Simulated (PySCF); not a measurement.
**C$_{5}$H$_{9}$NO: density, localisation and related maps**

Input

```
{"job": {"kind": "uv", "xc": "PBE0", "basis": "def2-SVPD", "nstates": 6, "ntriplets": 2}, "charge": 0, "multiplicity": 1}
O      1.931553    -1.387887    -0.659442
C      1.469984    -0.089208    -0.375184
C      0.218524    -0.080709     0.509293
C     -0.931133    -0.852101    -0.159569
C     -1.857682     0.260628    -0.555472
N     -1.563580     1.408978    -0.135933
C     -0.352569     1.355665     0.644784
H      2.137754    -1.833473     0.169937
H      2.261173     0.507839     0.102850
H      1.239850     0.357147    -1.345953
H      0.470407    -0.498088     1.487785
H     -0.590534    -1.429705    -1.019661
H     -1.439437    -1.532792     0.526988
H     -2.738807     0.098682    -1.155474
H     -0.603190     1.608854     1.678246
H      0.340089     2.115114     0.275393
```

Launched as:

```sh
OMP_NUM_THREADS=1 python probes_run.py task.json out
```

Geometry: GFN2-xTB.

Theory: PBE0/def2-SVPD, SCF density, gas phase (PySCF).

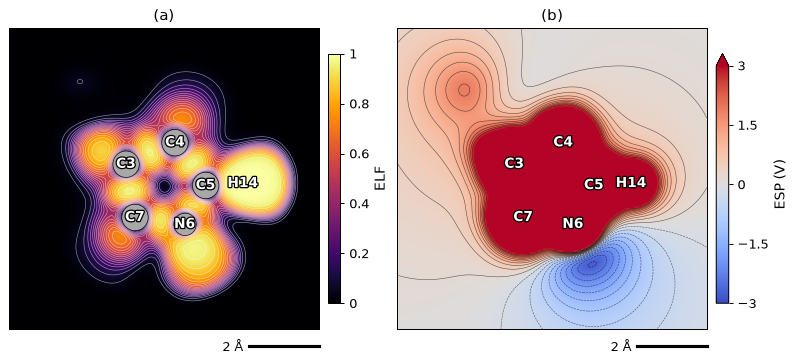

Figure 1. (a) ELF; (b) molecular electrostatic potential on the plane of atoms N6, C5 and H14. Grey discs cover the atomic cores in the ELF map.

> Describe what can be read from this map.

Atoms in the plane: C, N and H.
C–N (1.26 Å): the ELF peaks at about 0.90 between the atoms: a multiple bond.
C–C (1.50 Å): the ELF peaks at about 0.95 between the atoms: a shared electron pair.
C–N (1.44 Å): the ELF peaks at about 0.95 between the atoms; localised, covalent bonding.
C–C (1.55 Å): the ELF peaks at about 0.95 between the atoms (a covalent bond).
C–H (1.08 Å): the ELF climbs to about 1 towards the hydrogen, as it does in any bond to H (a covalent bond by its length).
The ELF also peaks beside N6, away from the bonds: lone-pair regions.
In this plane, outside the dense part of the molecule, the potential is most negative (−2.7 V) near N6.

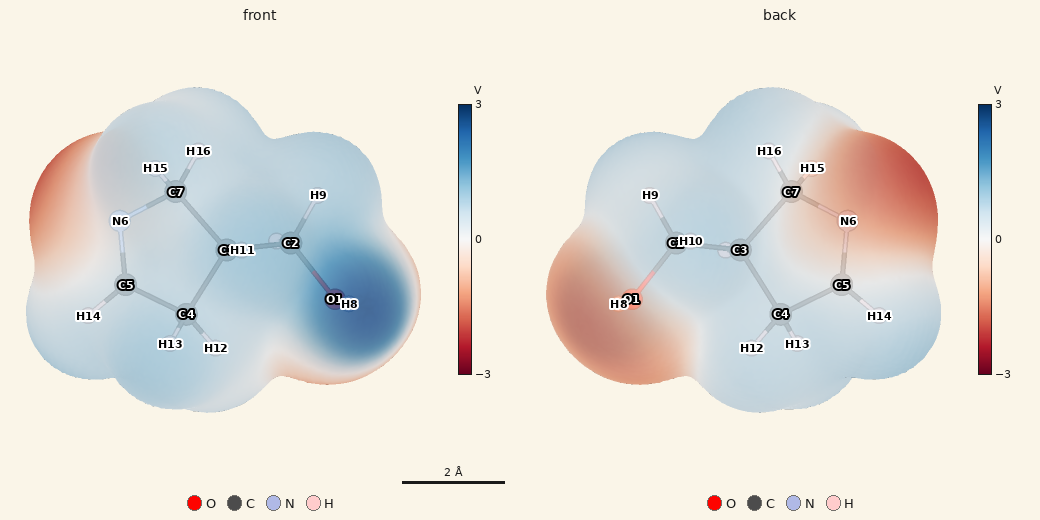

Figure 2. The molecular electrostatic potential painted on the density surface at 0.002 e/bohr³, seen from the front and from behind; red is negative and blue positive.

> Describe the electrostatic potential map.

The most negative region (about −1.9 V) lies over N6, the most positive (about +2.4 V) over H8. N6 is a likely acceptor of a hydrogen bond.

Time and hardware: the TDDFT PBE0/def2-SVPD run behind this (16 atoms in its input) took 37 s on one thread (processor not recorded).
